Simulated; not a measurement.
## Molecular dynamics, with input and output: C2H6SSi (part 2 of 3)

Continued. System: C2H6SSi. Method: RKS PBE0/def2-SVP. It belongs to a series of runs on one base structure; here: dynamics from the highest image of the converged band.

Geometry of the input (Å):
```
Si -0.9073  1.1579  0.3550
C  0.1972  0.0957  -0.7082
C  1.2592  -0.6938  -0.1074
S  -0.1443  -1.8812  -0.1744
H  -0.4639  2.5757  0.1601
H  -0.8596  0.8459  1.8308
H  -2.3246  1.0325  -0.0977
H  -0.3054  -1.5479  -1.5017
H  2.1048  -1.0461  -0.7164
H  1.5272  -0.5898  0.9629
```

### Log, continued
```
md step   106: t =    53.00 fs  T =   747.0 K  F+E_penalty+E_count = -20864.15520090 eV  E_kin = 0.772481 eV  conserved = -20863.38272014 eV  (31 SCF iters)
md step   107: t =    53.50 fs  T =   708.3 K  F+E_penalty+E_count = -20864.11519560 eV  E_kin = 0.732398 eV  conserved = -20863.38279715 eV  (31 SCF iters)
md step   108: t =    54.00 fs  T =   721.1 K  F+E_penalty+E_count = -20864.12856153 eV  E_kin = 0.745684 eV  conserved = -20863.38287756 eV  (30 SCF iters)
md step   109: t =    54.50 fs  T =   784.1 K  F+E_penalty+E_count = -20864.19383135 eV  E_kin = 0.810848 eV  conserved = -20863.38298347 eV  (31 SCF iters)
md step   110: t =    55.00 fs  T =   895.3 K  F+E_penalty+E_count = -20864.30905193 eV  E_kin = 0.925809 eV  conserved = -20863.38324287 eV  (26 SCF iters)
md step   111: t =    55.50 fs  T =  1050.2 K  F+E_penalty+E_count = -20864.46992759 eV  E_kin = 1.086033 eV  conserved = -20863.38389435 eV  (31 SCF iters)
md step   112: t =    56.00 fs  T =  1238.9 K  F+E_penalty+E_count = -20864.66643030 eV  E_kin = 1.281161 eV  conserved = -20863.38526895 eV  (30 SCF iters)
md step   113: t =    56.50 fs  T =  1441.5 K  F+E_penalty+E_count = -20864.87829971 eV  E_kin = 1.490608 eV  conserved = -20863.38769137 eV  (30 SCF iters)
md step   114: t =    57.00 fs  T =  1624.7 K  F+E_penalty+E_count = -20865.07124054 eV  E_kin = 1.680110 eV  conserved = -20863.39113019 eV  (30 SCF iters)
md step   115: t =    57.50 fs  T =  1745.4 K  F+E_penalty+E_count = -20865.19933017 eV  E_kin = 1.804931 eV  conserved = -20863.39439964 eV  (30 SCF iters)
md step   116: t =    58.00 fs  T =  1770.1 K  F+E_penalty+E_count = -20865.22481637 eV  E_kin = 1.830476 eV  conserved = -20863.39434082 eV  (30 SCF iters)
md step   117: t =    58.50 fs  T =  1716.8 K  F+E_penalty+E_count = -20865.16300898 eV  E_kin = 1.775321 eV  conserved = -20863.38768794 eV  (29 SCF iters)
md step   118: t =    59.00 fs  T =  1683.8 K  F+E_penalty+E_count = -20865.11921983 eV  E_kin = 1.741187 eV  conserved = -20863.37803308 eV  (29 SCF iters)
md step   119: t =    59.50 fs  T =  1789.9 K  F+E_penalty+E_count = -20865.22806275 eV  E_kin = 1.850929 eV  conserved = -20863.37713365 eV  (30 SCF iters)
md step   120: t =    60.00 fs  T =  2042.3 K  F+E_penalty+E_count = -20865.49975500 eV  E_kin = 2.111854 eV  conserved = -20863.38790138 eV  (30 SCF iters)
md step   121: t =    60.50 fs  T =  2309.7 K  F+E_penalty+E_count = -20865.78689936 eV  E_kin = 2.388408 eV  conserved = -20863.39849165 eV  (30 SCF iters)
md step   122: t =    61.00 fs  T =  2451.7 K  F+E_penalty+E_count = -20865.93619827 eV  E_kin = 2.535257 eV  conserved = -20863.40094123 eV  (30 SCF iters)
md step   123: t =    61.50 fs  T =  2421.0 K  F+E_penalty+E_count = -20865.90093164 eV  E_kin = 2.503463 eV  conserved = -20863.39746850 eV  (30 SCF iters)
md step   124: t =    62.00 fs  T =  2251.3 K  F+E_penalty+E_count = -20865.72060062 eV  E_kin = 2.328043 eV  conserved = -20863.39255812 eV  (30 SCF iters)
md step   125: t =    62.50 fs  T =  2003.8 K  F+E_penalty+E_count = -20865.46063175 eV  E_kin = 2.072115 eV  conserved = -20863.38851677 eV  (30 SCF iters)
md step   126: t =    63.00 fs  T =  1732.6 K  F+E_penalty+E_count = -20865.17745566 eV  E_kin = 1.791650 eV  conserved = -20863.38580519 eV  (30 SCF iters)
md step   127: t =    63.50 fs  T =  1475.3 K  F+E_penalty+E_count = -20864.90979450 eV  E_kin = 1.525623 eV  conserved = -20863.38417115 eV  (30 SCF iters)
md step   128: t =    64.00 fs  T =  1255.2 K  F+E_penalty+E_count = -20864.68122685 eV  E_kin = 1.297969 eV  conserved = -20863.38325762 eV  (27 SCF iters)
md step   129: t =    64.50 fs  T =  1085.2 K  F+E_penalty+E_count = -20864.50495541 eV  E_kin = 1.122163 eV  conserved = -20863.38279246 eV  (30 SCF iters)
md step   130: t =    65.00 fs  T =   971.9 K  F+E_penalty+E_count = -20864.38762963 eV  E_kin = 1.005018 eV  conserved = -20863.38261173 eV  (30 SCF iters)
md step   131: t =    65.50 fs  T =   917.8 K  F+E_penalty+E_count = -20864.33169378 eV  E_kin = 0.949060 eV  conserved = -20863.38263350 eV  (30 SCF iters)
md step   132: t =    66.00 fs  T =   922.3 K  F+E_penalty+E_count = -20864.33657806 eV  E_kin = 0.953755 eV  conserved = -20863.38282296 eV  (30 SCF iters)
md step   133: t =    66.50 fs  T =   982.6 K  F+E_penalty+E_count = -20864.39924131 eV  E_kin = 1.016084 eV  conserved = -20863.38315724 eV  (29 SCF iters)
md step   134: t =    67.00 fs  T =  1093.6 K  F+E_penalty+E_count = -20864.51453374 eV  E_kin = 1.130919 eV  conserved = -20863.38361482 eV  (30 SCF iters)
md step   135: t =    67.50 fs  T =  1248.8 K  F+E_penalty+E_count = -20864.67557327 eV  E_kin = 1.291390 eV  conserved = -20863.38418297 eV  (30 SCF iters)
md step   136: t =    68.00 fs  T =  1440.0 K  F+E_penalty+E_count = -20864.87398509 eV  E_kin = 1.489085 eV  conserved = -20863.38489960 eV  (30 SCF iters)
md step   137: t =    68.50 fs  T =  1657.0 K  F+E_penalty+E_count = -20865.09941927 eV  E_kin = 1.713504 eV  conserved = -20863.38591531 eV  (29 SCF iters)
md step   138: t =    69.00 fs  T =  1885.6 K  F+E_penalty+E_count = -20865.33742902 eV  E_kin = 1.949846 eV  conserved = -20863.38758332 eV  (29 SCF iters)
md step   139: t =    69.50 fs  T =  2102.4 K  F+E_penalty+E_count = -20865.56458661 eV  E_kin = 2.174070 eV  conserved = -20863.39051692 eV  (30 SCF iters)
md step   140: t =    70.00 fs  T =  2267.7 K  F+E_penalty+E_count = -20865.74041548 eV  E_kin = 2.344975 eV  conserved = -20863.39544003 eV  (30 SCF iters)
md step   141: t =    70.50 fs  T =  2318.2 K  F+E_penalty+E_count = -20865.79946340 eV  E_kin = 2.397192 eV  conserved = -20863.40227140 eV  (30 SCF iters)
md step   142: t =    71.00 fs  T =  2176.7 K  F+E_penalty+E_count = -20865.65857963 eV  E_kin = 2.250905 eV  conserved = -20863.40767417 eV  (30 SCF iters)
md step   143: t =    71.50 fs  T =  1809.2 K  F+E_penalty+E_count = -20865.27375031 eV  E_kin = 1.870852 eV  conserved = -20863.40289816 eV  (30 SCF iters)
md step   144: t =    72.00 fs  T =  1334.5 K  F+E_penalty+E_count = -20864.76234563 eV  E_kin = 1.379962 eV  conserved = -20863.38238401 eV  (30 SCF iters)
md step   145: t =    72.50 fs  T =  1047.2 K  F+E_penalty+E_count = -20864.44786837 eV  E_kin = 1.082849 eV  conserved = -20863.36501912 eV  (30 SCF iters)
md step   146: t =    73.00 fs  T =  1162.0 K  F+E_penalty+E_count = -20864.57735806 eV  E_kin = 1.201591 eV  conserved = -20863.37576743 eV  (30 SCF iters)
md step   147: t =    73.50 fs  T =  1549.3 K  F+E_penalty+E_count = -20865.00029535 eV  E_kin = 1.602082 eV  conserved = -20863.39821338 eV  (27 SCF iters)
md step   148: t =    74.00 fs  T =  1902.9 K  F+E_penalty+E_count = -20865.37497166 eV  E_kin = 1.967727 eV  conserved = -20863.40724433 eV  (29 SCF iters)
md step   149: t =    74.50 fs  T =  2049.1 K  F+E_penalty+E_count = -20865.52257309 eV  E_kin = 2.118983 eV  conserved = -20863.40359053 eV  (30 SCF iters)
md step   150: t =    75.00 fs  T =  1991.7 K  F+E_penalty+E_count = -20865.45609193 eV  E_kin = 2.059577 eV  conserved = -20863.39651519 eV  (30 SCF iters)
md step   151: t =    75.50 fs  T =  1806.2 K  F+E_penalty+E_count = -20865.25848560 eV  E_kin = 1.867781 eV  conserved = -20863.39070486 eV  (30 SCF iters)
md step   152: t =    76.00 fs  T =  1566.8 K  F+E_penalty+E_count = -20865.00710581 eV  E_kin = 1.620174 eV  conserved = -20863.38693136 eV  (30 SCF iters)
md step   153: t =    76.50 fs  T =  1325.1 K  F+E_penalty+E_count = -20864.75498018 eV  E_kin = 1.370247 eV  conserved = -20863.38473277 eV  (30 SCF iters)
md step   154: t =    77.00 fs  T =  1112.5 K  F+E_penalty+E_count = -20864.53394011 eV  E_kin = 1.150370 eV  conserved = -20863.38356972 eV  (30 SCF iters)
md step   155: t =    77.50 fs  T =   945.9 K  F+E_penalty+E_count = -20864.36115162 eV  E_kin = 0.978112 eV  conserved = -20863.38303994 eV  (30 SCF iters)
md step   156: t =    78.00 fs  T =   833.3 K  F+E_penalty+E_count = -20864.24455202 eV  E_kin = 0.861707 eV  conserved = -20863.38284517 eV  (30 SCF iters)
md step   157: t =    78.50 fs  T =   777.8 K  F+E_penalty+E_count = -20864.18709352 eV  E_kin = 0.804326 eV  conserved = -20863.38276786 eV  (30 SCF iters)
md step   158: t =    79.00 fs  T =   780.6 K  F+E_penalty+E_count = -20864.18992169 eV  E_kin = 0.807233 eV  conserved = -20863.38268834 eV  (31 SCF iters)
md step   159: t =    79.50 fs  T =   842.8 K  F+E_penalty+E_count = -20864.25415519 eV  E_kin = 0.871552 eV  conserved = -20863.38260285 eV  (29 SCF iters)
md step   160: t =    80.00 fs  T =   965.5 K  F+E_penalty+E_count = -20864.38096620 eV  E_kin = 0.998355 eV  conserved = -20863.38261096 eV  (30 SCF iters)
md step   161: t =    80.50 fs  T =  1148.1 K  F+E_penalty+E_count = -20864.57009912 eV  E_kin = 1.187213 eV  conserved = -20863.38288653 eV  (30 SCF iters)
md step   162: t =    81.00 fs  T =  1386.4 K  F+E_penalty+E_count = -20864.81727426 eV  E_kin = 1.433620 eV  conserved = -20863.38365466 eV  (30 SCF iters)
md step   163: t =    81.50 fs  T =  1668.8 K  F+E_penalty+E_count = -20865.11087523 eV  E_kin = 1.725686 eV  conserved = -20863.38518938 eV  (29 SCF iters)
md step   164: t =    82.00 fs  T =  1973.0 K  F+E_penalty+E_count = -20865.42805291 eV  E_kin = 2.040243 eV  conserved = -20863.38780968 eV  (29 SCF iters)
md step   165: t =    82.50 fs  T =  2261.7 K  F+E_penalty+E_count = -20865.73055090 eV  E_kin = 2.338805 eV  conserved = -20863.39174546 eV  (30 SCF iters)
md step   166: t =    83.00 fs  T =  2481.4 K  F+E_penalty+E_count = -20865.96261185 eV  E_kin = 2.566002 eV  conserved = -20863.39661021 eV  (26 SCF iters)
md step   167: t =    83.50 fs  T =  2571.1 K  F+E_penalty+E_count = -20866.05902279 eV  E_kin = 2.658739 eV  conserved = -20863.40028425 eV  (29 SCF iters)
md step   168: t =    84.00 fs  T =  2495.0 K  F+E_penalty+E_count = -20865.97829409 eV  E_kin = 2.579980 eV  conserved = -20863.39831405 eV  (29 SCF iters)
md step   169: t =    84.50 fs  T =  2297.4 K  F+E_penalty+E_count = -20865.76359760 eV  E_kin = 2.375676 eV  conserved = -20863.38792161 eV  (29 SCF iters)
md step   170: t =    85.00 fs  T =  2120.7 K  F+E_penalty+E_count = -20865.56971010 eV  E_kin = 2.193023 eV  conserved = -20863.37668717 eV  (30 SCF iters)
md step   171: t =    85.50 fs  T =  2102.5 K  F+E_penalty+E_count = -20865.55187398 eV  E_kin = 2.174180 eV  conserved = -20863.37769352 eV  (29 SCF iters)
md step   172: t =    86.00 fs  T =  2232.7 K  F+E_penalty+E_count = -20865.69756359 eV  E_kin = 2.308840 eV  conserved = -20863.38872317 eV  (30 SCF iters)
md step   173: t =    86.50 fs  T =  2375.3 K  F+E_penalty+E_count = -20865.85279081 eV  E_kin = 2.456203 eV  conserved = -20863.39658823 eV  (30 SCF iters)
md step   174: t =    87.00 fs  T =  2415.1 K  F+E_penalty+E_count = -20865.89429666 eV  E_kin = 2.497431 eV  conserved = -20863.39686555 eV  (30 SCF iters)
md step   175: t =    87.50 fs  T =  2329.4 K  F+E_penalty+E_count = -20865.80212004 eV  E_kin = 2.408832 eV  conserved = -20863.39328775 eV  (30 SCF iters)
md step   176: t =    88.00 fs  T =  2154.4 K  F+E_penalty+E_count = -20865.61735554 eV  E_kin = 2.227810 eV  conserved = -20863.38954570 eV  (29 SCF iters)
md step   177: t =    88.50 fs  T =  1936.9 K  F+E_penalty+E_count = -20865.38985184 eV  E_kin = 2.002893 eV  conserved = -20863.38695882 eV  (30 SCF iters)
md step   178: t =    89.00 fs  T =  1712.3 K  F+E_penalty+E_count = -20865.15613815 eV  E_kin = 1.770663 eV  conserved = -20863.38547544 eV  (30 SCF iters)
md step   179: t =    89.50 fs  T =  1502.1 K  F+E_penalty+E_count = -20864.93800592 eV  E_kin = 1.553338 eV  conserved = -20863.38466799 eV  (30 SCF iters)
md step   180: t =    90.00 fs  T =  1318.6 K  F+E_penalty+E_count = -20864.74773464 eV  E_kin = 1.363568 eV  conserved = -20863.38416706 eV  (30 SCF iters)
md step   181: t =    90.50 fs  T =  1169.5 K  F+E_penalty+E_count = -20864.59314885 eV  E_kin = 1.209386 eV  conserved = -20863.38376260 eV  (30 SCF iters)
md step   182: t =    91.00 fs  T =  1061.1 K  F+E_penalty+E_count = -20864.48060202 eV  E_kin = 1.097211 eV  conserved = -20863.38339068 eV  (30 SCF iters)
md step   183: t =    91.50 fs  T =   998.7 K  F+E_penalty+E_count = -20864.41588105 eV  E_kin = 1.032785 eV  conserved = -20863.38309562 eV  (30 SCF iters)
md step   184: t =    92.00 fs  T =   986.9 K  F+E_penalty+E_count = -20864.40350009 eV  E_kin = 1.020493 eV  conserved = -20863.38300731 eV  (26 SCF iters)
md step   185: t =    92.50 fs  T =  1026.4 K  F+E_penalty+E_count = -20864.44475288 eV  E_kin = 1.061419 eV  conserved = -20863.38333424 eV  (31 SCF iters)
md step   186: t =    93.00 fs  T =  1112.3 K  F+E_penalty+E_count = -20864.53463546 eV  E_kin = 1.150251 eV  conserved = -20863.38438445 eV  (30 SCF iters)
md step   187: t =    93.50 fs  T =  1229.0 K  F+E_penalty+E_count = -20864.65748295 eV  E_kin = 1.270906 eV  conserved = -20863.38657716 eV  (30 SCF iters)
md step   188: t =    94.00 fs  T =  1345.3 K  F+E_penalty+E_count = -20864.78149612 eV  E_kin = 1.391178 eV  conserved = -20863.39031787 eV  (30 SCF iters)
md step   189: t =    94.50 fs  T =  1411.3 K  F+E_penalty+E_count = -20864.85473956 eV  E_kin = 1.459352 eV  conserved = -20863.39538796 eV  (30 SCF iters)
md step   190: t =    95.00 fs  T =  1366.4 K  F+E_penalty+E_count = -20864.81240678 eV  E_kin = 1.412939 eV  conserved = -20863.39946828 eV  (30 SCF iters)
md step   191: t =    95.50 fs  T =  1178.5 K  F+E_penalty+E_count = -20864.61569563 eV  E_kin = 1.218708 eV  conserved = -20863.39698721 eV  (30 SCF iters)
md step   192: t =    96.00 fs  T =   914.6 K  F+E_penalty+E_count = -20864.32987741 eV  E_kin = 0.945804 eV  conserved = -20863.38407362 eV  (30 SCF iters)
md step   193: t =    96.50 fs  T =   762.1 K  F+E_penalty+E_count = -20864.15925597 eV  E_kin = 0.788111 eV  conserved = -20863.37114543 eV  (30 SCF iters)
md step   194: t =    97.00 fs  T =   881.6 K  F+E_penalty+E_count = -20864.28732564 eV  E_kin = 0.911648 eV  conserved = -20863.37567723 eV  (30 SCF iters)
md step   195: t =    97.50 fs  T =  1217.2 K  F+E_penalty+E_count = -20864.65043856 eV  E_kin = 1.258632 eV  conserved = -20863.39180683 eV  (30 SCF iters)
md step   196: t =    98.00 fs  T =  1559.4 K  F+E_penalty+E_count = -20865.01353465 eV  E_kin = 1.612519 eV  conserved = -20863.40101544 eV  (30 SCF iters)
md step   197: t =    98.50 fs  T =  1760.1 K  F+E_penalty+E_count = -20865.21994566 eV  E_kin = 1.820119 eV  conserved = -20863.39982647 eV  (30 SCF iters)
md step   198: t =    99.00 fs  T =  1804.6 K  F+E_penalty+E_count = -20865.26066466 eV  E_kin = 1.866127 eV  conserved = -20863.39453808 eV  (29 SCF iters)
md step   199: t =    99.50 fs  T =  1747.8 K  F+E_penalty+E_count = -20865.19713177 eV  E_kin = 1.807374 eV  conserved = -20863.38975741 eV  (30 SCF iters)
these checks for a lower state are left out or cut short: starts, cluster_reference, orbital_swaps, neighbouring_geometries, increment
1015 factors; integrals over basis functions are off by at most 6.0e-4 eV
mean field -20865.09270402 eV, -766.7780140051 hartree, gradient 1.1e-5 eV, S^2 0.000000; 0 other end points of the search recorded, 0 dependent functions left out
the calculation of the forces begins
reference -20865.09272864 eV, -766.7780149096 hartree; 24, 24 occupied and 70, 70 virtual orbitals, 1015 factors
1015 factors; integrals over basis functions are off by at most 6.0e-4 eV
mean field -20865.09270402 eV, -766.7780140051 hartree, gradient 1.1e-5 eV, S^2 0.000000; 1 other end points of the search recorded, 0 dependent functions left out
the calculation of the forces begins
reference -20865.09272864 eV, -766.7780149096 hartree; 24, 24 occupied and 70, 70 virtual orbitals, 1015 factors
md step   200: t =   100.00 fs  T =  1649.8 K  F+E_penalty+E_count = -20865.09270402 eV  E_kin = 1.706003 eV  conserved = -20863.38670112 eV  (27 SCF iters)
```

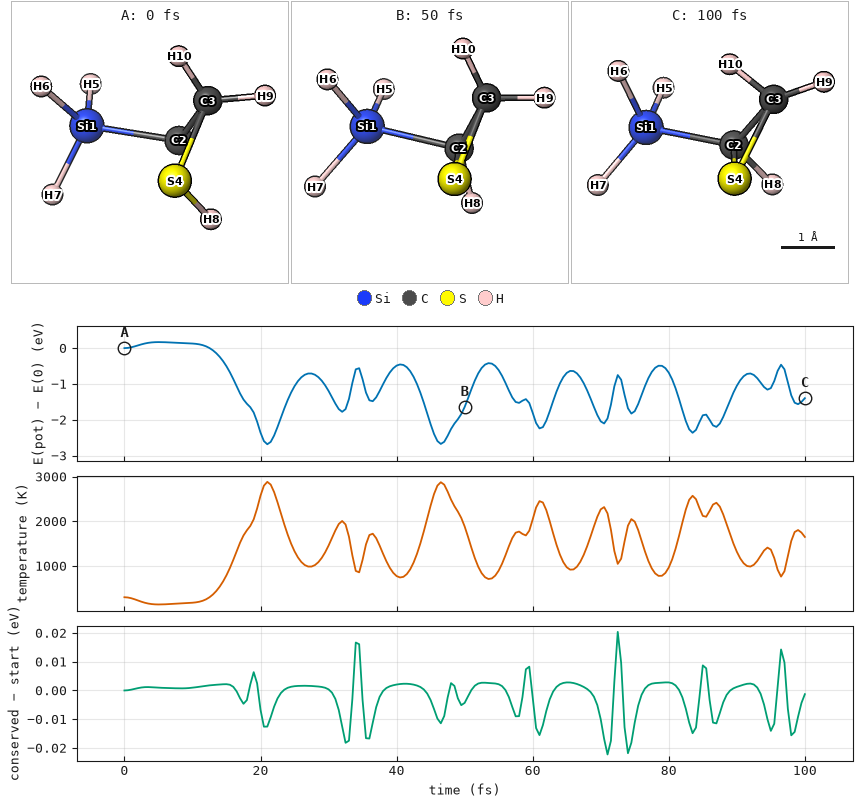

Fig. 1: Frames of the molecular dynamics (ball-and-stick, seen at a tilt) above the curves, on which the letters mark them. The trajectory kept here has 201 frames over 100 fs. The temperature starts at 300 K, ranges from 138 to 2883 K and averages 1528 K over the second half. The potential energy ends 1.397 eV below its first value. The conserved quantity stays within 0.043 eV. After an unweighted best fit of the last frame on the first, the root-mean-square displacement is 0.55 Å, and H8 has moved furthest (1.29 Å).

```
Total energy: -20865.09272864 eV, -766.7780149096 hartree
Atom 0 at    -0.962780     1.136677     0.322255 Å, force     2.140996     0.363190     0.307949 eV/Å
Atom 1 at     0.089842    -0.126034    -0.592276 Å, force     0.095107     0.972645    -6.662838 eV/Å
Atom 2 at     1.373763    -0.821473    -0.106312 Å, force    -2.276669     1.088650     1.619719 eV/Å
Atom 3 at    -0.118920    -1.782788    -0.184182 Å, force    -0.798873    -2.945158     0.639291 eV/Å
Atom 4 at    -0.378851     2.432951    -0.067404 Å, force    -0.278860     0.586627    -0.308020 eV/Å
Atom 5 at    -0.455901     1.010226     1.698284 Å, force    -0.285682    -0.191661     0.671860 eV/Å
Atom 6 at    -2.405933     1.091478     0.203563 Å, force    -0.694599    -0.300665    -0.244593 eV/Å
Atom 7 at    -0.031348    -0.008949    -1.863304 Å, force     0.486384    -0.043584     3.472188 eV/Å
Atom 8 at     2.337746    -1.277364    -0.353336 Å, force    -0.130740     0.718240    -1.065125 eV/Å
Atom 9 at     1.263937    -0.352796     0.850820 Å, force     1.742934    -0.248284     1.569568 eV/Å
Dipole moment:     0.073888     0.167751    -0.057444 e Å
```

### Trajectory as extended XYZ (Å, eV, eV/Å), 21 of the 201 frames kept, from step=0 to step=200
```
10
Properties=species:S:1:pos:R:3:forces:R:3 step=0 time_fs=0.0 energy=-20863.69564 temperature=300.0
Si   -0.9073    1.1579    0.3550   -0.0047  -0.0281   0.0076
C     0.1972    0.0957   -0.7082   -0.0031  -0.0171   0.0063
C     1.2592   -0.6938   -0.1074    0.0033   0.0044  -0.0094
S    -0.1443   -1.8812   -0.1744   -0.0071   0.0153  -0.0015
H    -0.4639    2.5757    0.1601   -0.0009   0.0010  -0.0007
H    -0.8596    0.8459    1.8308    0.0062   0.0075   0.0004
H    -2.3246    1.0325   -0.0977   -0.0033   0.0134  -0.0062
H    -0.3054   -1.5479   -1.5017    0.0060   0.0010  -0.0003
H     2.1048   -1.0461   -0.7164    0.0018   0.0025   0.0016
H     1.5272   -0.5898    0.9629    0.0018   0.0000   0.0023
10
Properties=species:S:1:pos:R:3:forces:R:3 step=10 time_fs=5.0 energy=-20863.52737 temperature=138.2
Si   -0.8924    1.1565    0.3567   -1.2254   0.3145  -0.1083
C     0.1953    0.0564   -0.6901   -1.1353   0.9290  -0.9072
C     1.2617   -0.6648   -0.1212    0.4502  -0.8626   1.0300
S    -0.1521   -1.8813   -0.1762    0.3149   0.1140   0.0714
H    -0.5532    2.6456    0.1318    0.0491  -0.7832   0.1820
H    -0.9150    0.8192    1.8733    0.1676   0.1964  -0.6689
H    -2.3591    1.0078   -0.1437    0.8978   0.0509   0.3438
H    -0.2159   -1.4817   -1.5064   -0.2537   0.1851  -0.1122
H     2.1006   -1.0493   -0.7121    0.1842   0.0324   0.0409
H     1.4464   -0.5089    0.9548    0.5507  -0.1766   0.1284
```

Timing: the PBE0/def2-SVP dynamics run behind this (10 atoms in its input) took 5.7 min (wall time) on 2 threads of Intel Xeon Platinum 8375C (Ice Lake), with a peak memory of 0.21 GiB. The command was `dft run input.yaml --threads 2 --pin off --max-ram 3072MiB --backend cpu --events-out ev --progress --plain --runs-dir out`. The host was shared with other jobs. The program was a development build.
